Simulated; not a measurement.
Single-point calculation, with input and output: C$_{3}$H$_{3}$F$_{3}$O$_{2}$

The run: single-point calculation of C$_{3}$H$_{3}$F$_{3}$O$_{2}$. Method and program: CCSD/6-31G*, RHF.

A bond length was changed on purpose from its optimised value.

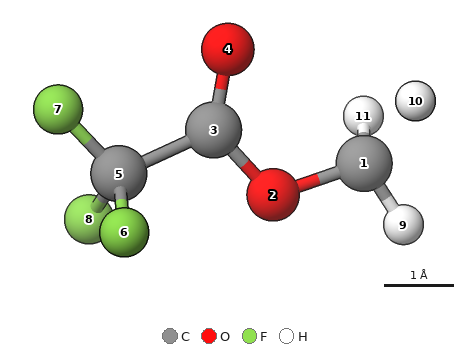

Fig. 1: The structure (ball-and-stick view, seen at a tilt; atoms are numbered from 1 in the order of the input). Sticks are drawn by distance; a stretched bond gets none, so the picture shows separate pieces. Bond lengths as drawn: C–C 1.54 Å, C–F 1.32 to 1.33 Å, C–H 1.09 Å and C–O 1.19 to 1.43 Å.

### Input
```yaml
crystal:
  periodic: [false, false, false]
  atoms:
    - {symbol: C, position_ang: [0.183070, -1.670923, 0.984298]}
    - {symbol: O, position_ang: [-0.755900, -0.599183, 0.861728]}
    - {symbol: C, position_ang: [-0.833480, -0.052163, -0.336732]}
    - {symbol: O, position_ang: [-0.211720, -0.356673, -1.308282]}
    - {symbol: C, position_ang: [-1.878060, 1.085847, -0.320112]}
    - {symbol: F, position_ang: [-1.523470, 2.030647, 0.551688]}
    - {symbol: F, position_ang: [-1.979700, 1.634457, -1.517582]}
    - {symbol: F, position_ang: [-3.074620, 0.617837, 0.036138]}
    - {symbol: H, position_ang: [0.117620, -2.001083, 2.017328]}
    - {symbol: H, position_ang: [1.992680, -1.035020, 0.570100]}
    - {symbol: H, position_ang: [-0.079130, -2.479973, 0.302318]}
basis:
  gaussian:
    orbitals: 6-31G_st_-spherical.json
correlation:
  method: ccsd
  frozen_orbitals: {C: 1, F: 1, H: 0, O: 1}
accuracy: high
scf:
  omitted_lower_state_checks: [cluster_reference, increment]
```

Hardware: 1 thread of Arm Neoverse V1, 24 GiB of memory available, shared host.

Launched with:
```bash
dft run job.yaml --threads 1 --pin off --max-ram 3480MiB --events-out events.jsonl --progress --plain --runs-dir runs
```

### Output
```
Functional definition: HF
  name "HF"
  exchange = exact_x
  correlation = 0
these checks for a lower state are left out or cut short: cluster_reference, increment
2803 factors; integrals over basis functions are off by at most 9.5e-9 eV
mean field evaluation 1: about -15320.0023 eV, gradient 5.8e1 eV
mean field evaluation 2: about -15320.1299 eV, gradient 5.8e1 eV
mean field evaluation 4: about -15326.6198 eV, gradient 5.3e0 eV
mean field evaluation 8: about -15326.7247 eV, gradient 6.2e-1 eV
mean field evaluation 16: about -15326.7277 eV, gradient 1.5e-7 eV
mean field -15326.72773315 eV, -563.2468553641 hartree, gradient 1.2e-8 eV, S^2 0.000000; 0 other end points of the search recorded, 0 dependent functions left out; unrestricted orbitals would lower it
8 core orbitals not correlated: weight in the atoms' cores, before any rotation towards them, 1.000 or more for the frozen orbitals, at most 0.000 for the correlated occupied ones
reference -15326.72773315 eV, -563.2468553641 hartree; 24, 24 occupied and 86, 86 virtual orbitals, 2803 factors
second order -33.86831913 eV of doubles, -0.00000000 eV of singles
cycle   1  -33.52270955 eV  change    3.5e-1 eV  update   1.6e-1
cycle   2  -34.53930387 eV  change    -1.0e0 eV  update   5.6e-2
cycle   3  -34.85560243 eV  change   -3.2e-1 eV  update   3.0e-2
cycle   4  -34.83500019 eV  change    2.1e-2 eV  update   6.5e-3
cycle   5  -34.82917738 eV  change    5.8e-3 eV  update   2.4e-3
cycle   6  -34.83039357 eV  change   -1.2e-3 eV  update   8.9e-4
cycle   7  -34.82996981 eV  change    4.2e-4 eV  update   3.7e-4
cycle   8  -34.82967703 eV  change    2.9e-4 eV  update   1.6e-4
cycle   9  -34.82987966 eV  change   -2.0e-4 eV  update   5.8e-5
cycle  10  -34.82995489 eV  change   -7.5e-5 eV  update   2.4e-5
cycle  11  -34.82993098 eV  change    2.4e-5 eV  update   1.0e-5
cycle  12  -34.82993667 eV  change   -5.7e-6 eV  update   4.8e-6
cycle  13  -34.82993413 eV  change    2.5e-6 eV  update   2.1e-6
cycle  14  -34.82993288 eV  change    1.2e-6 eV  update   1.0e-6
cycle  15  -34.82993388 eV  change   -1.0e-6 eV  update   5.5e-7
cycle  16  -34.82993481 eV  change   -9.3e-7 eV  update   2.7e-7
cycle  17  -34.82993494 eV  change   -1.3e-7 eV  update   1.4e-7
cycle  18  -34.82993486 eV  change    7.4e-8 eV  update   6.8e-8
cycle  19  -34.82993488 eV  change   -1.5e-8 eV  update   4.1e-8
cycle  20  -34.82993330 eV  change    1.6e-6 eV  update   3.4e-7
cycle  21  -34.82993280 eV  change    5.0e-7 eV  update   1.4e-7
cycle  22  -34.82993251 eV  change    2.9e-7 eV  update   4.7e-8
cycle  23  -34.82993248 eV  change    3.1e-8 eV  update   1.4e-8
cycle  24  -34.82993248 eV  change  -9.8e-11 eV  update   4.7e-9
Total energy: -15361.55766563 eV, -564.5268317742 hartree
Checks for a lower state left out: cluster_reference, increment
```

### Results in brief

```csv
quantity,value
outcome,converged
total energy,−564.526832 hartree
SCF energy,−563.246855 hartree
MP2 energy,−564.491493 hartree
CCSD energy,−564.526832 hartree
correlation energy,−1.279976 hartree
basis functions,118
T1 diagnostic,0.016
SCF solution under orbital rotations,stable within restricted orbitals
wall time,2.2 min
peak memory,1.4 GiB
```
